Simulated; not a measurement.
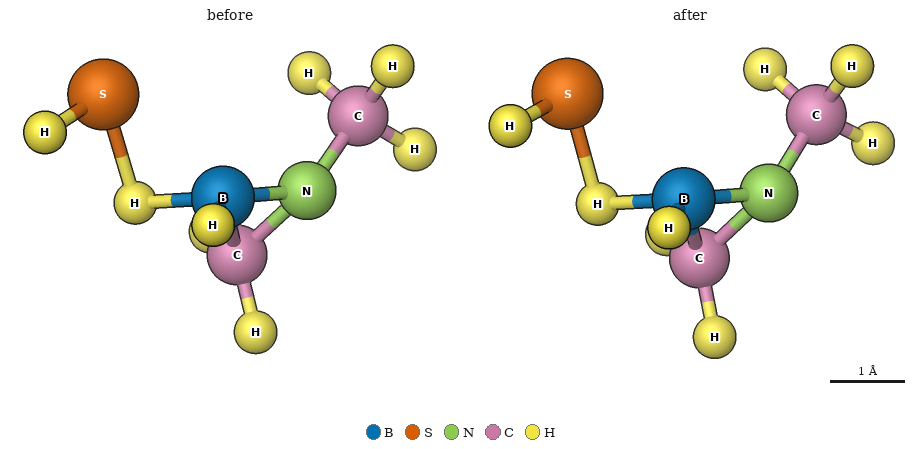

The structure of C2H8BNS before (left) and after (right) a constrained relaxation, at one scale.

A ball-and-stick model, seen at a tilt.

The reaction that was planned forms S2–H6, B1–C5 and breaks B1–S2, C5–H6 (atoms numbered from 1 in input order).

Level of theory: RKS PBE0-D4/def2-SVP. (held fixed: the distance between atoms 2 (S) and 6 (H), the distance between atoms 1 (B) and 5 (C), the distance between atoms 1 (B) and 2 (S), the distance between atoms 5 (C) and 6 (H), counting from 1; force threshold 0.04 eV/Å; at most 150 steps)

> What changed between the two?

The atom that moves furthest after the best rigid fit is an H atom (0.12 Å). Largest moves by element: H 0.12 Å, S 0.10 Å, C 0.05 Å, N 0.04 Å, B 0.03 Å. Near-neighbour distances that change, for instance: B–H 1.161 → 1.202 Å, H–S 1.329 → 1.349 Å, B–N 1.408 → 1.422 Å, C–H 1.090 → 1.100 Å. Among the angles between lasting bonds that change: B–C–H 127.2° → 123.5°, B–N–C 137.4° → 133.9°, N–B–H 130.9° → 133.5°. After 6 geometry steps the energy has fallen by 0.077 eV. Largest force component left free by the constraints: 0.87 eV/Å at the start, 0.032 eV/Å at the end. Cost: 17 s on 8 threads of Oxide Virtual Turin-like, on a shared host.
